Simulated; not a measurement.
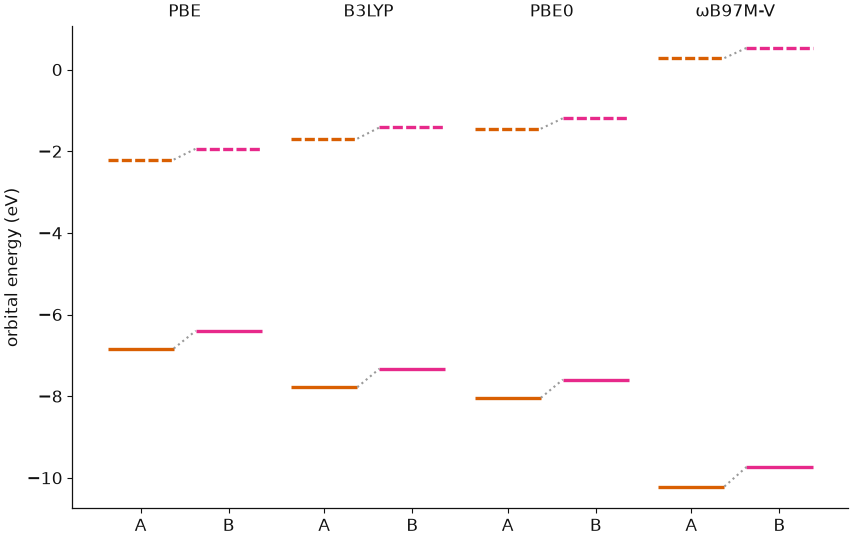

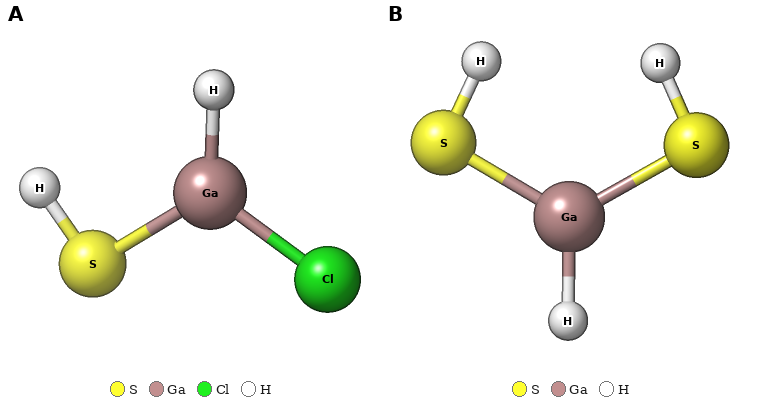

One change: A, GaH₂SCl (SMILES [SH][GaH][Cl]), becomes B, GaH₃S₂ (SMILES [SH][GaH][SH]). Cl on Ga is replaced by SH. HOMO (solid) and LUMO (dashed) computed in def2-TZVPP at PBE0-D4/def2-TZVP geometries, both minima by their frequencies, gas phase. Empty levels above zero depend strongly on the basis.

What does the change do to HOMO and LUMO?

PBE: the HOMO rises by 0.43 eV, the LUMO rises by 0.27 eV, and the separation goes from 4.63 to 4.46 eV. B3LYP: the HOMO rises by 0.45 eV, the LUMO rises by 0.27 eV, and the separation goes from 6.09 to 5.91 eV. PBE0: the HOMO rises by 0.45 eV, the LUMO rises by 0.26 eV, and the separation goes from 6.59 to 6.40 eV. ωB97M-V: the HOMO rises by 0.48 eV, the LUMO rises by 0.25 eV, and the separation goes from 10.50 to 10.27 eV.

Do the functionals agree on the effect?

They agree on the direction for both levels; the HOMO shift lies between 0.43 and 0.48 eV and the LUMO shift between 0.25 and 0.27 eV, while the separations themselves differ by up to 5.9 eV between functionals.
